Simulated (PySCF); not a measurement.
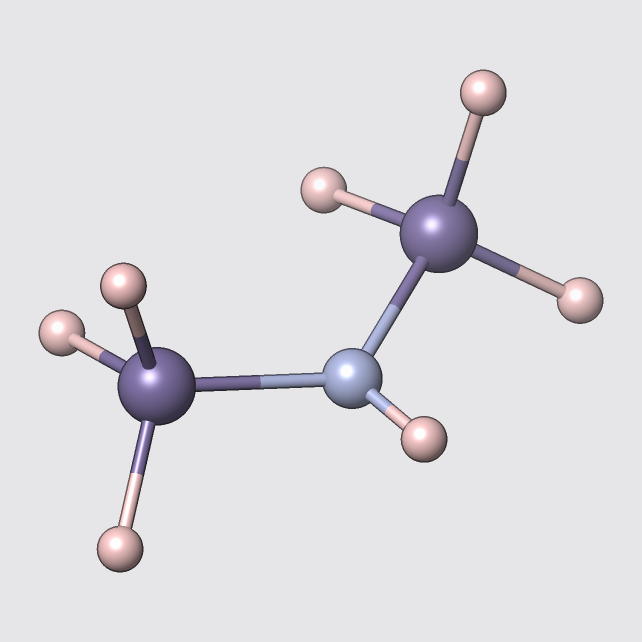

Source: calculation with PySCF.

The picture shows a molecular structure as a ball-and-stick model. Every bond is drawn as one stick, whatever its order. Colours: germanium purple, nitrogen light blue, hydrogen pink.

What does the picture show?

The molecule is Ge2H7N. SMILES: `[GeH3][NH][GeH3]`. This geometry has Cs symmetry. Coordination, clear cases only: 2 Ge tetrahedral.

The PBE0-D3(BJ)/def2-SVP geometry optimisation behind this (10 atoms in its input) needed 53 s (wall time) on one thread of Arm Neoverse V1, with a peak memory of 0.52 GiB. The host was shared, so the time is rough.
